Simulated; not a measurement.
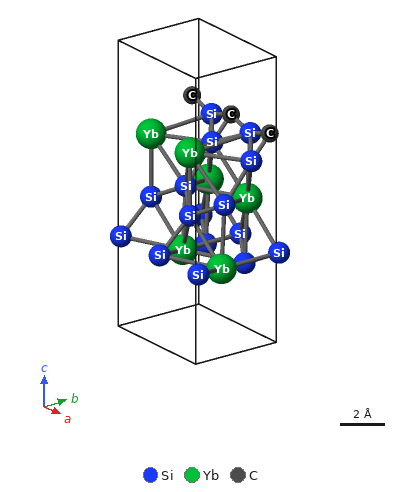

**Figure 1.** The structure as given in the input (ball-and-stick view of the 2 × 1 repeat of the cell, with the vacuum cut short, seen slightly off an axis).

Single-point calculation, with input and output: Yb3Si6C (part 1 of 2)

The run: single-point calculation of Yb3Si6C (slab, 10 atoms in the cell). Method and program: DFT PBEsol, scalar-relativistic, plane waves, PAW, no spin polarisation.

It belongs to a series of runs on one base structure; here: C lifted by -0.30 A from its best place. Figures and captions count atoms from 1; the log counts them from 0 in places.

**Output**
```
Engine: dft, aarch64-unknown-linux-gnu
Pseudopotentials: kind: paw
Pseudopotential: Si, paw, valence charge 4, recommended cutoff 420 eV (normal), Si.paw
Pseudopotential: Yb, paw, valence charge 24, recommended cutoff 420 eV (normal), Yb.paw
Pseudopotential: C, paw, valence charge 4, recommended cutoff 420 eV (normal), C.paw
Functional definition: PBEsol
  exchange = pbesol_x
  correlation = pbesol_c
Crystal: 10 atoms, lattice volume = 515.375 Å³
Basis set: ecut = 420 eV, 10093 PW (Γ), exchange–correlation on 54×80×360 points (8 copies of the dense FFT grid, shifted against one another)
Bands: 60, of which v1, the nominal top of the filled ones, is band 50 counted from 1 (49 counted from 0)
Symmetry: 1 space group operations
Space group: P1 (ITA 1), of the structure as read, at distance tolerance 8.0e-5 Å
k-points: 26 of 48 (time reversal used)
Non-local potential: Si, projectors of the file, l = 0: 2, l = 1: 2, l = 2: 2
Non-local potential: Yb, projectors of the file, l = 0: 3, l = 1: 2, l = 2: 2, l = 3: 3
Non-local potential: C, projectors of the file, l = 0: 2, l = 1: 2, l = 2: 1
PAW form: soft (Blöchl's): semilocal exchange-correlation on the pseudo side does not see the compensation charge
PAW frozen core: Si, regenerated for the run's functional, and the local potential with it (the file was generated under x = pbe(κ = 0.804, μ = 0.2195149727645171), c = pbe(β = 0.06672455060314922))
PAW frozen core: Yb, regenerated for the run's functional, and the local potential with it (the file was generated under x = pbe(κ = 0.804, μ = 0.2195149727645171), c = pbe(β = 0.06672455060314922))
PAW frozen core: C, regenerated for the run's functional, and the local potential with it (the file was generated under x = pbe(κ = 0.804, μ = 0.2195149727645171), c = pbe(β = 0.06672455060314922))
PAW one-centre angular grid: Si, 110 points (default); XC on 64 Gauss nodes
PAW one-centre angular grid: Yb, 590 points (default); XC on 64 Gauss nodes
PAW one-centre angular grid: C, 110 points (default); XC on 64 Gauss nodes
Initial density: superposition of atomic densities (neutral atoms: chi_scale 0, normalization atom), corrected by the library's trained network
Initial wavefunctions: pseudopotential atomic-orbital guess
Functional: x = pbesol(κ = 0.804, μ = 0.12345679012345678), c = pbesol(β = 0.046)
SCF iter   1: F=—  HF=-45003.671797 eV  |F-HF|=—  |Δ(HF+E_count)|=         —  Δρ=1.13e-2  dr2=1.28e0  ethr=1.77e-3  p=-0.023 e·Å  D=-7.95e-3 V/Å  ΔV_dip=0.20 eV  dr2_dipole=3.94e-2  V_vac-E_F(+/−)=4.34/4.14 eV  ⟨swp⟩=11.0  Hψ=8600  notcnv=0
efield: sawtooth ramp at fractional position 0.9518 (placed from the atoms, in the widest stretch of the axis that holds none; the zero of the levels goes with the place), width 0.0400; the density the first Hamiltonian is built on has a dipole p = -0.023 e·Å; the dipole correction subtracts the counter field D = -7.95e-3 V/Å, which shifts the + side's vacuum level by +0.20 eV against the − side's; the planar-averaged density in the ramp window peaks in size at 4.3e-6 e/Å³
preconditioner: auto → LDOS  [metal: Δε(μ)=0.021 eV  Ē_g=8.724 eV  σ=0.100 eV  W_gap=0.12  n_scr=78 (ndim 8)  ℏωp=15.9 eV  f_vac=0.613  D(μ)=7.01/eV (n_scr^D=26)  β→1.0]
SCF iter   2: F=—  HF=-45003.849044 eV  |F-HF|=—  |Δ(HF+E_count)|=   1.77e-1  Δρ=3.61e-2  dr2=6.18e0  ethr=1.28e-3  p=-0.039 e·Å  D=-1.36e-2 V/Å  ΔV_dip=0.34 eV  dr2_dipole=6.73e-2  V_vac-E_F(+/−)=4.19/3.85 eV  ⟨swp⟩=3.0  Hψ=2862  notcnv=0  defer=76  recentre
SCF iter   3: F=—  HF=-45003.633570 eV  |F-HF|=—  |Δ(HF+E_count)|=   2.15e-1  Δρ=1.07e-2  dr2=8.96e-1  ethr=1.28e-3  p=-0.030 e·Å  D=-1.05e-2 V/Å  ΔV_dip=0.26 eV  dr2_dipole=2.38e-2  V_vac-E_F(+/−)=4.36/4.10 eV  ⟨swp⟩=3.0  Hψ=2437  notcnv=0  defer=61
SCF iter   4: F=—  HF=-45003.561017 eV  |F-HF|=—  |Δ(HF+E_count)|=   7.26e-2  Δρ=4.10e-3  dr2=1.63e-1  ethr=8.96e-4  p=-0.036 e·Å  D=-1.26e-2 V/Å  ΔV_dip=0.31 eV  dr2_dipole=3.65e-3  V_vac-E_F(+/−)=4.34/4.03 eV  ⟨swp⟩=2.0  Hψ=1873  notcnv=0  defer=66
SCF iter   5: F=—  HF=-45003.547013 eV  |F-HF|=—  |Δ(HF+E_count)|=   1.40e-2  Δρ=2.16e-3  dr2=3.16e-2  ethr=1.63e-4  p=-0.041 e·Å  D=-1.45e-2 V/Å  ΔV_dip=0.36 eV  dr2_dipole=4.40e-4  V_vac-E_F(+/−)=4.34/3.98 eV  ⟨swp⟩=1.7  Hψ=1720  notcnv=0  defer=78
SCF iter   6: F=—  HF=-45003.546006 eV  |F-HF|=—  |Δ(HF+E_count)|=   1.01e-3  Δρ=1.15e-3  dr2=7.13e-3  ethr=3.16e-5  p=-0.043 e·Å  D=-1.50e-2 V/Å  ΔV_dip=0.38 eV  dr2_dipole=4.63e-4  V_vac-E_F(+/−)=4.33/3.95 eV  ⟨swp⟩=2.2  Hψ=2278  notcnv=0  defer=78
SCF iter   7: F=—  HF=-45003.546434 eV  |F-HF|=—  |Δ(HF+E_count)|=   4.28e-4  Δρ=9.72e-4  dr2=6.24e-3  ethr=7.13e-6  p=-0.042 e·Å  D=-1.48e-2 V/Å  ΔV_dip=0.37 eV  dr2_dipole=4.18e-4  V_vac-E_F(+/−)=4.32/3.96 eV  ⟨swp⟩=1.1  Hψ=1518  notcnv=0  defer=78
SCF iter   8: F=—  HF=-45003.546269 eV  |F-HF|=—  |Δ(HF+E_count)|=   1.65e-4  Δρ=4.18e-4  dr2=1.29e-3  ethr=6.24e-6  p=-0.042 e·Å  D=-1.47e-2 V/Å  ΔV_dip=0.37 eV  dr2_dipole=2.81e-6  V_vac-E_F(+/−)=4.32/3.95 eV  ⟨swp⟩=1.0  Hψ=1476  notcnv=0  defer=78
SCF iter   9: F=—  HF=-45003.546221 eV  |F-HF|=—  |Δ(HF+E_count)|=   4.78e-5  Δρ=3.22e-4  dr2=8.69e-4  ethr=1.29e-6  p=-0.042 e·Å  D=-1.48e-2 V/Å  ΔV_dip=0.37 eV  dr2_dipole=8.26e-5  V_vac-E_F(+/−)=4.32/3.95 eV  ⟨swp⟩=2.0  Hψ=2450  notcnv=0  defer=78
SCF iter  10: F=—  HF=-45003.546200 eV  |F-HF|=—  |Δ(HF+E_count)|=   2.05e-5  Δρ=1.78e-4  dr2=1.90e-4  ethr=8.69e-7  p=-0.042 e·Å  D=-1.46e-2 V/Å  ΔV_dip=0.37 eV  dr2_dipole=4.63e-7  V_vac-E_F(+/−)=4.32/3.95 eV  ⟨swp⟩=1.0  Hψ=1477  notcnv=0  defer=78
SCF iter  11: F=—  HF=-45003.546205 eV  |F-HF|=—  |Δ(HF+E_count)|=   4.87e-6  Δρ=1.88e-4  dr2=2.52e-4  ethr=1.90e-7  p=-0.042 e·Å  D=-1.46e-2 V/Å  ΔV_dip=0.37 eV  dr2_dipole=7.66e-6  V_vac-E_F(+/−)=4.32/3.95 eV  ⟨swp⟩=1.3  Hψ=1488  notcnv=0  defer=78
SCF iter  12: F=—  HF=-45003.546199 eV  |F-HF|=—  |Δ(HF+E_count)|=   6.70e-6  Δρ=8.74e-5  dr2=7.07e-5  ethr=1.90e-7  p=-0.042 e·Å  D=-1.46e-2 V/Å  ΔV_dip=0.37 eV  dr2_dipole=2.83e-6  V_vac-E_F(+/−)=4.32/3.95 eV  ⟨swp⟩=1.0  Hψ=1476  notcnv=0  defer=78
SCF iter  13: F=—  HF=-45003.546064 eV  |F-HF|=—  |Δ(HF+E_count)|=   1.35e-4  Δρ=2.33e-5  dr2=6.20e-6  ethr=7.07e-8  p=-0.042 e·Å  D=-1.46e-2 V/Å  ΔV_dip=0.37 eV  dr2_dipole=1.65e-10  V_vac-E_F(+/−)=4.32/3.95 eV  ⟨swp⟩=1.0  Hψ=1542  notcnv=0  defer=80
SCF iter  14: F=—  HF=-45003.546065 eV  |F-HF|=—  |Δ(HF+E_count)|=   9.86e-7  Δρ=1.31e-5  dr2=1.40e-6  ethr=6.20e-9  p=-0.042 e·Å  D=-1.46e-2 V/Å  ΔV_dip=0.37 eV  dr2_dipole=1.01e-7  V_vac-E_F(+/−)=4.32/3.95 eV  ⟨swp⟩=2.1  Hψ=2402  notcnv=0  defer=80
SCF iter  15: F=—  HF=-45003.546065 eV  |F-HF|=—  |Δ(HF+E_count)|=   3.25e-7  Δρ=7.07e-6  dr2=2.51e-7  ethr=1.40e-9  p=-0.042 e·Å  D=-1.46e-2 V/Å  ΔV_dip=0.37 eV  dr2_dipole=1.74e-8  V_vac-E_F(+/−)=4.32/3.95 eV  ⟨swp⟩=2.2  Hψ=2409  notcnv=0  defer=80
SCF iter  16: F=—  HF=-45003.546065 eV  |F-HF|=—  |Δ(HF+E_count)|=   3.79e-7  Δρ=1.23e-5  dr2=1.00e-6  ethr=1.00e-10  p=-0.042 e·Å  D=-1.46e-2 V/Å  ΔV_dip=0.37 eV  dr2_dipole=3.09e-8  V_vac-E_F(+/−)=4.32/3.95 eV  ⟨swp⟩=22.7  Hψ=15798  notcnv=0  recentre
SCF iter  17: F=-45003.546065 eV  HF=-45003.546065 eV  |F-HF|=2.21e-8  |Δ(HF+E_count)|=   1.40e-8  Δρ=3.47e-6  dr2=7.39e-8  ethr=1.00e-10  p=-0.042 e·Å  D=-1.46e-2 V/Å  ΔV_dip=0.37 eV  dr2_dipole=9.83e-10  V_vac-E_F(+/−)=4.32/3.95 eV  ⟨swp⟩=9.4  Hψ=13761  notcnv=0
SCF 1 converged in 17 iterations: F = -45003.546065 eV  dr2 = 7.39e-8
  greatest PAW one-centre occupation: 0.997 electrons in one spin orbital (limit 2), on the Yb atom at site 7 (counted from 0), in its partial waves of l = 0
```

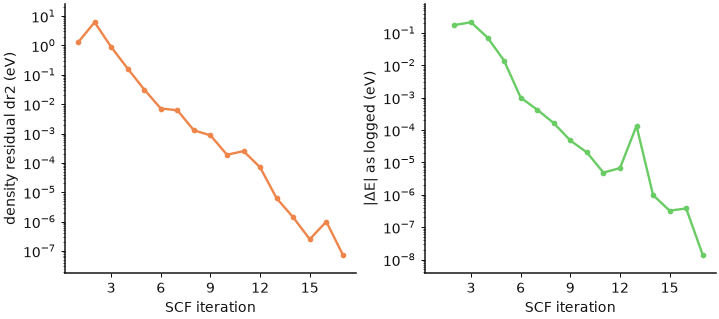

**Figure 2.** Convergence of the self-consistent field: density residual dr2 and size of the energy change against the SCF iteration. The residual falls unevenly and jumps up by a factor of two or more 2 times on the way down.

```
WARN: The input density's exchange-correlation potential varies sharply where the density is thin. Do not read a vacuum level from v_tot or v_xc, or from such a field of the output density. On a cell that repeats whose density bears no net charge and no dipole along the vacuum's axis use v_es (v_loc + v_h of the components); under efield.dipole_correction with no amplitude use v_es + v_field, which holds any external_charges[].barrier, or the levels of the report's work_function block, which leave it out; under a non-zero efield.amplitude the vacuum is tilted and has no level; on a cell that repeats and bears such a dipole with no correction it is tilted too, and efield.dipole_correction with no amplitude gives each side of its ramp a level where efield: is served; in a cell that repeats whose density bears a net charge (total_charge, or a fill off its count) it is curved and has none; of a slab under crystal.periodic whose density bears no net charge use v_es, which has a level on each side, short of where the two are joined; of another it falls or rises all the way out and has none; of a slab beside external_charges read slab_vacuum_level instead, which it has where they leave it neutral. The grid or the basis barely resolves most such structure, and the values can differ between equally converged runs; as a rule a tighter scf.convergence.dr2_threshold does not remove it. Where the density itself ripples (under the LDA too) a higher basis.ecutwfc lessens it. The files hold the spikes' plane waves up to the density's cutoff. Files: v_tot and the like, and their columns of v_z.tsv (output.write_potential); v_xc and the like, and their columns of v_comp_z.tsv (output.write_potential_components); where files of the output density stand in their place, no point of their own thin density is over the threshold below, and this is of outcome.potential() and, of a run that writes arrays (npy), the arrays of these names. Measured: with its Gaussian average of σ = 0.25 Å subtracted twice, the exchange-correlation potential is over 0.1 eV at 75 of the grid points where the equally averaged density (valence and model cores) is under 1e-3 e/Å³, and 0.147 eV at the most among them, at an averaged density of 4.6e-7 e/Å³. See output.write_potential in the manual, Limitations
SCF converged after 17 iterations
Free energy (F): -45003.546065 eV
Harris-Foulkes:  -45003.546065 eV  (|F-HF|=2.21e-8)
Internal energy: -45003.505161 eV  (E = F + TS)
E sigma→0 (E₀):  -45003.525613 eV
Entropy (-TS):   -0.040905 eV (-4.090 meV/atom)
Fermi energy:    1.370235 eV
Dipole field:    D = -0.014589 V/Å  (p = -0.041551 e·Å, saw-weighted, corrected)
Work function:   Φ+ = 4.3154 eV   Φ− = 3.9509 eV
Levels:          The Fermi level and band energies are counted from a zero that moves with the ramp; work functions are not
--- Per-component energies (eV) ---
  E_band       = -799.022475
  E_kinetic    = 1430.932995
  E_local      = -106676.483901  (includes V_loc(G=0)·N_el)
  E_nonlocal   = 1808.736517
  E_hartree    = 51624.382796
  E_xc         = -877.257590
  E_vxc        = -968.424014  (∫ρ·V_xc dr)
  E_paw        = -24776.942374  (= ΣΔE_a)
  E_vpaw       = 357.663356  (= ΣTr[D̂ρ^β])
  E_aug_tail   = 0.000049  (compensation charges beyond the density's cutoff)
  E_efield     = 0.000303  (sawtooth field / dipole correction)
  E_vefield    = -0.173845  (∫n·V_field dr)
  E_ewald      = 32459.527997
  E_core_change = 3.598047  (= ΣΔE_core)
  E_smearing   = -0.040905  (= −TS)
  E_closure    = 0.000000  (closes the sum)
  Σ components = -45003.546065   (vs F -45003.546065, Δ=0.00e0)
```

Time and hardware: the PBEsol single point behind this (10 atoms in its input) took 49 s (wall time) on 4 threads of Arm Neoverse V1, with a peak memory of 1.3 GiB. The command was `dft run input.yaml --threads 4 --pin off --max-ram 10240MiB --backend cpu --events-out ev --progress --plain --runs-dir out`. The host was shared, and the program was a development build.
